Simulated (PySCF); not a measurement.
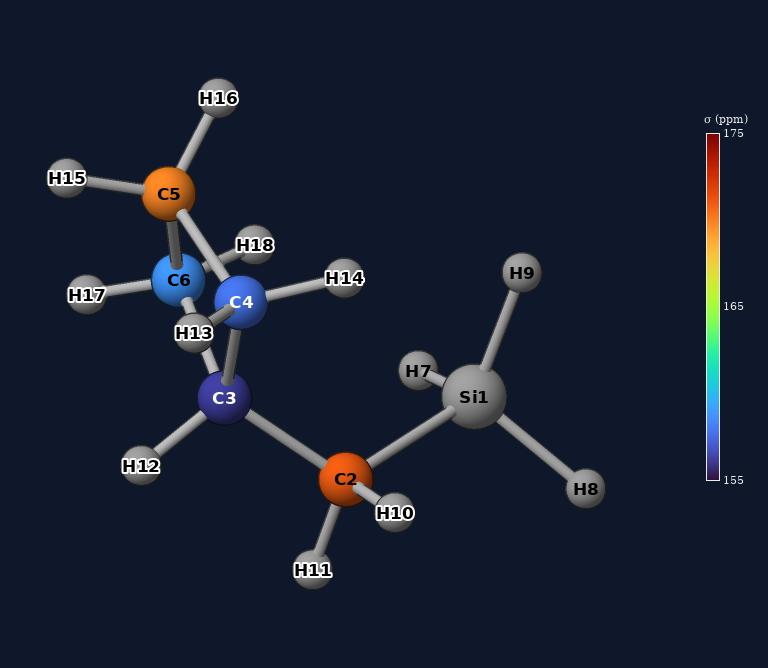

Atoms are coloured by their isotropic NMR shieldings (C only, the others grey). Geometry: an image of a reaction path computed with GFN2-xTB, not a minimum. Method: GIAO PBE0/pcSseg-1 NMR shielding, non-relativistic, gas phase (PySCF 2.14.0).

Give the isotropic NMR shieldings of the C atoms atom by atom.

```
atom  σ (ppm)
  C2    170.9
  C3    156.3
  C4    157.9
  C5    169.8
  C6    158.9
```

Cost: the PBE0/pcSseg-1 NMR shielding run behind this (18 atoms in its input) took 24 s of wall time on one thread of Intel Xeon Platinum 8488C, with a peak memory of 0.79 GiB. The host was shared with other jobs.
